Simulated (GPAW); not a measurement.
# Eigenchannels: CN in line between two Ti chains

The transmission of CN in line between two Ti chains is taken apart here into eigenchannels, independent ways through the junction (PBE in GPAW, DZP basis). They are numbered by size at each energy, so that one number can stand for different waves at different energies. Both spins are treated alike.

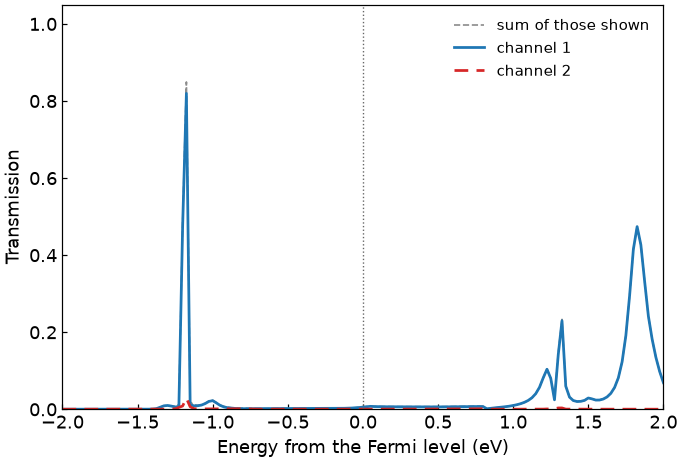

The leads are straight, evenly spaced chains, which a free chain of such atoms needn't be. Between the leads the chain isn't straight: an atom stands 1.8 Å off the axis.

Values given without a source come from calculations.

Measured cost: 6.7 min on 1 thread of Arm Neoverse V2, shared host (GPAW, transmission, PBE, LCAO, Ti16CN, 18 atoms, k-mesh 1×1×2, basis dzp, transverse mesh 1×1).
